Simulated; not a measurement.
# MoTe2/MoTe2 (multilayer of trigonal-prismatic sheets): the gap up the ladder of methods, part 2 of 2

What gap does each level of theory give for MoTe2/MoTe2 (multilayer of trigonal-prismatic sheets), and in what time?

Density functionals, hybrids and G0W0, plane waves, PAW. Known limits of the many-body steps: finite bands, screening cutoff and k mesh; no spin-orbit coupling in G0W0; screening cutoff under 40 eV in some runs.

So far. Step 4 (HSE06 on the 6×6×1 mesh): Over mesh and listed points the gap is 1.051 eV, from k = Γ to k = (0.200, 0.200, 0.000). The least direct gap found is 1.725 eV, at k = (0.333, 0.333, 0.000). On the 6×6×1 mesh alone the same run gives 1.172 eV, so that mesh misses an edge of HSE06: 1.172 − 1.051 = +0.121 eV. HSE06 against PBEsol: 1.051 − 0.648 = +0.403 eV, with the same mesh, files and cutoff, and both edges at the same k points.

In doubt: masses and optical values from hybrid runs of this build are listed as unsure (step 6), which bears on the screening that GW takes from such a start.

### Step 6. G0W0@HSE06, 9×9×1 mesh, 277 empty bands, screening to 42 eV

This step: G0W0 on HSE06, plane waves, PAW.

Contents of input.yaml:

```yaml
crystal:
  lattice:
    - [3.4387698212, 0.0, 0.0]
    - [-1.7193849106, 2.9780620229, 0.0]
    - [0.0, 0.0, 43.8]
  atoms:
    - { symbol: Mo, position: [0.3333333333, 0.6666666667, 0.4238334462] }
    - { symbol: Te, position: [0.6666666667, 0.3333333333, 0.4653560059] }
    - { symbol: Te, position: [0.6666666667, 0.3333333333, 0.3824001195] }
    - { symbol: Mo, position: [0.6666666667, 0.3333333333, 0.5761665538] }
    - { symbol: Te, position: [0.3333333333, 0.6666666667, 0.6175998805] }
    - { symbol: Te, position: [0.3333333333, 0.6666666667, 0.5346439941] }
  periodic: [true, true, false]
kpoints:
  mp_grid: { grid: [9, 9, 1] }
hamiltonian:
  xc: hse06
scf:
  occupations: { method: fixed }
gw:
  n_empty_bands: 277
  ecut_chi: 42
  qp_bands: [v2, c2]
  qp_kpoints: band_edges
  screening: { model: contour_deformation }
```

Started as:

```
dft run input.yaml --threads 3 --pin off --max-ram 92160MiB --backend cuda --events-out ev --progress --plain --runs-dir out --devices 1 --max-vram 13GiB
```

Numbers of over 12 decimals in the logs are rounded to 6 here.

The log of the run:

```text
GPUs: using 1 of 1 available (devices: 1).
[...]
GPU FFT provider: cuFFT
GPU libraries: cuBLAS 13.8.2, cuFFT 12.4.0, cuSOLVER 12.3.4
Crystal: 6 atoms, lattice volume = 448.550 Å³
Basis set: ecut = 420 eV, 8715 PW (Γ)
Bands: 56, of which v1, the nominal top of the filled ones, is band 46 counted from 1 (45 counted from 0)
Symmetry: 12 space group operations
[...]
k-points: 12 of 81
[...]
1    47     -1.8866   -12.8119    -3.3628   -16.7815  0.7601    -1.2688    -1.2798  root
     1    48     -1.8031   -12.3800    -3.3548   -16.3328  0.7553    -1.1944    -1.2051  root
[...]
11    45     -5.2983   -17.6322     0.6936   -17.4466  0.7473    -4.7941    -4.7904  root
    11    46     -5.0509   -18.1221     0.5845   -18.0948  0.7477    -4.4976    -4.4937  root
    11    47     -3.3284   -15.1783    -3.3443   -19.2505  0.7421    -2.5884    -2.6005  root
    11    48     -3.3284   -15.1783    -3.3443   -19.2505  0.7421    -2.5884    -2.6005  root
[key lines of the parts left out:]
Free energy (F): -37854.966994 eV
Fermi energy:    -4.832372 eV
```

It took 7.2 min on 1 × NVIDIA H100 80GB HBM3 (shared by 6 runs) with 3 threads of AMD EPYC 7R13 (Zen 3), shared host; peak memory 6.6 GiB.

This step gave:

* bands summed: 323
* plane waves in the screening matrix: 257
* G0W0 gap over the corrected points: 1.257 eV
* k of the valence top: 0, 0, 0
* k of the conduction bottom: 0.2222, 0.2222, 0
* starting gap on the mesh: 1.148 eV
* Z at the valence top: 0.7676
* Z at the conduction bottom: 0.7603
* least direct G0W0 gap over the corrected points: 1.886 eV

Over 10 of 12 irreducible mesh points the G0W0 gap is 1.257 eV, from k = Γ to k = (0.222, 0.222, 0.000). The HSE06 gap of this run on the mesh is 1.148 eV. The two states that bound the G0W0 gap lie that far apart at the start, so the correction of the gap is 1.257 − 1.148 = +0.109 eV. G0W0@HSE06 against G0W0@PBEsol with 642 bands: 1.257 − 1.153 = +0.104 eV. The runs also differ in empty bands (596 and 277) and screening cutoff (eV) (70.0 and 42), so how much of this comes from the start alone is not known.

### Step 7. All levels together

Each gap is the least one over the points named; times are wall times on shared hosts, not benchmarks. A G0W0 time includes the run's own self-consistent start. Runs with listed points see these and the mesh alone, so an edge that moves elsewhere is missed. Rows marked * are further runs, not shown as steps, whose inputs differ from the G0W0 step on the same start in the columns given; solver thresholds can differ too.

```csv
level,mesh,"files, cutoff","bands summed, screening",points,gap (eV),valence top,conduction bottom,least direct gap (eV),time
PBEsol,6×6×1,"soft_2 PAW, 420 eV",-,mesh and path,0.648,Γ,"(0.200, 0.200, 0.000)",1.261,18 s
PBEsol+SOC,6×6×1,"soft_2 PAW, 420 eV",-,mesh and listed points,0.657,Γ,"(0.200, 0.200, 0.000)",1.190,8.3 s
HSE06,6×6×1,"soft_2 PAW, 420 eV",-,mesh and listed points,1.051,Γ,"(0.200, 0.200, 0.000)",1.725,45 s
G0W0@PBEsol*,9×9×1,"soft_2 PAW, 420 eV","284, 38 eV",10 of 12 irreducible mesh points,1.083,Γ,"(0.222, 0.222, 0.000)",1.678,95 s
G0W0@PBEsol,9×9×1,"soft_2 PAW, 420 eV","642, 70 eV",10 of 12 irreducible mesh points,1.153,Γ,"(0.222, 0.222, 0.000)",1.683,5.2 min
G0W0@HSE06,9×9×1,"soft_2 PAW, 420 eV","323, 42 eV",10 of 12 irreducible mesh points,1.257,Γ,"(0.222, 0.222, 0.000)",1.886,7.2 min
```

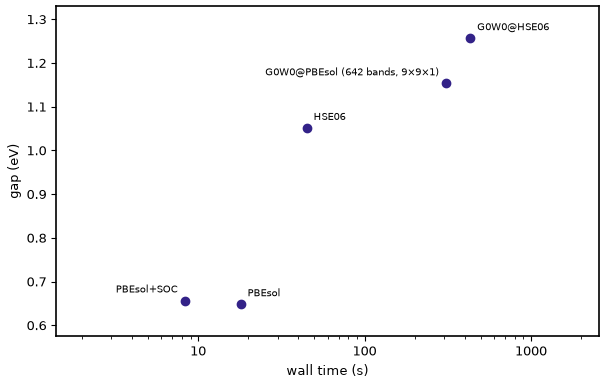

Gap against wall time for the runs shown as steps.

### Step 8. Outcome

| Quantity | Value |
| --- | --- |
| PBEsol, over mesh and path | 0.648 eV |
| PBEsol+SOC, over mesh and listed points | 0.657 eV |
| HSE06, over mesh and listed points | 1.051 eV |
| G0W0@PBEsol (642 bands, 9×9×1), over 10 of 12 irreducible mesh points | 1.153 eV |
| G0W0@HSE06, over 10 of 12 irreducible mesh points | 1.257 eV |
| known limits | finite bands, screening cutoff and k mesh; no spin-orbit coupling in G0W0; screening cutoff under 40 eV in some runs |

In words: The rows run from 0.648 eV (PBEsol) to 1.257 eV (G0W0@HSE06). They differ in mesh, bands and screening cutoff of G0W0 and the points over which the gap was sought as well as in level, so only pairs that share these are like for like. PBEsol+SOC against PBEsol: 0.657 − 0.648 = +0.009 eV, with the same mesh, set of files (read in its fully relativistic form for the spin-orbit run) and cutoff, and both edges at the same k points. The spin-orbit run sees mesh and listed points alone, so its gap is an upper bound: the coupling can move an edge off these points, and the change over the zone, its sign included where it is small, is not known. HSE06 against PBEsol: 1.051 − 0.648 = +0.403 eV, with the same mesh, files and cutoff, and both edges at the same k points. G0W0@PBEsol (642 bands, 9×9×1) moves the gap of its own start on the mesh by 1.153 − 0.738 = +0.415 eV, between the same two levels. Over mesh and path, PBEsol puts the conduction bottom at k = (0.200, 0.200, 0.000), where no G0W0 correction was computed. The G0W0 gap over the whole zone is therefore not known from this run; at its settings it can only be equal to or under the 1.153 eV found, and no correction is carried over from another point. For the start itself the gap is 0.648 eV over mesh and path and 0.738 eV on the mesh of the G0W0 run, in runs that differ in mesh (6×6×1 and 9×9×1). G0W0@HSE06 moves the gap of its own start on the mesh by 1.257 − 1.148 = +0.109 eV, between the same two levels. Over mesh and listed points, HSE06 puts the conduction bottom at k = (0.200, 0.200, 0.000), where no G0W0 correction was computed. The G0W0 gap over the whole zone is therefore not known from this run; at its settings it can only be equal to or under the 1.257 eV found, and no correction is carried over from another point. For the start itself the gap is 1.051 eV over mesh and listed points and 1.148 eV on the mesh of the G0W0 run, in runs that differ in mesh (6×6×1 and 9×9×1). What spin-orbit coupling does to the G0W0 levels was not computed, so no sum with the G0W0 gap is formed. For G0W0@PBEsol: from 284 bands and 38 eV to 642 bands and 70 eV the gap moves by 1.153 − 1.083 = +0.070 eV; bands and screening cutoff rise together, so their parts are not told apart. Two runs can't test a law of convergence, so the limit is not known. The other G0W0 rows are shown at one basis each (323 bands), so their distance from the limit is not known here. For G0W0@PBEsol (642 bands, 9×9×1): the program's warnings for this run: eigensolver not converged. The G0W0 runs are scalar-relativistic. No pair of G0W0 runs that differ in the mesh alone is shown (9×9×1 is a supercell whose nearest images lie 31 Å apart), so the error from the mesh is not known here. G0W0 is shown with one set of atomic data (soft_2 PAW), so the error from the files is not known here. A screening cutoff under 40 eV is crude: G0W0@PBEsol with 284 bands at 38 eV.

[Paths, hosts, dates, memory and timing lines, banners, echoed tables and standing remarks are left out of the program output.]

[Logs are printed without paths, hosts, clocks, repeated set-up lines and the standing remarks that a program may print on its own settings, such as how far it seeks lower states.]

[Runs of the session that timed out or met a known fault of the program may be left out.]

[Cells called generated may have been cut or substituted from an entry of the Crystallography Open Database or the Materials Project.]

[Hosts, paths, dates, database ids (printed as entryN), source tags and the programs' standing remarks are cut or masked in the printed files.]
